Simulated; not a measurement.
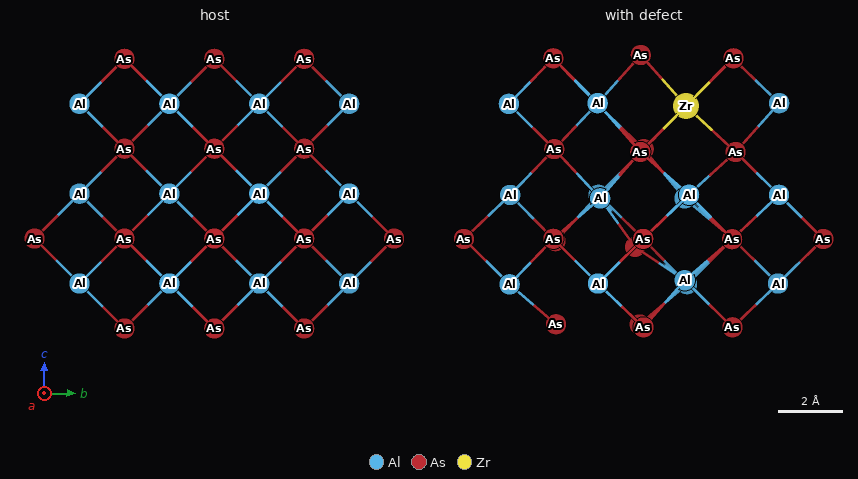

Left: perfect AlAs. Right: the same region with a pair of point defects, after relaxing the atoms in a supercell of 64 sites. The picture is a ball-and-stick view of the atoms within 6.0 Å of one point, seen along the a axis.

Theory: DFT, PBEsol, PAW, plane waves. Set-up: plane-wave cutoff 420 eV; k-point mesh 1 × 1 × 1; mesh shifted by (0.25, 0.25, 0.25); no spin polarisation. Fermi-Dirac smearing of 0.01 eV. The axes drawn are those of the host's conventional cell.

What kind of defect was made?

An aluminium atom is replaced by zirconium and an aluminium atom is taken out (a vacancy), the two sites 6.9 Å apart.

The charge state of the cell is 0.

How does the lattice respond?

In the host the Al atom has 4 As at 2.46 Å; the Zr atom ends with 4 As at 2.58 to 2.60 Å. Around the empty Al site the host had 4 As at 2.46 Å; after relaxation the nearest atoms are 4 As at 2.00 to 2.34 Å. Of the host's atoms, an arsenic atom moves furthest from its site, by 0.45 Å. The Zr atom itself moves 0.12 Å from where it was put.

The PBEsol relaxation behind this (63 atoms in its input) took 9.1 s of wall time on one NVIDIA H100 GPU, with 4 threads of AMD EPYC 7R13. The machine was shared, so the time is rough. The program was a development build.
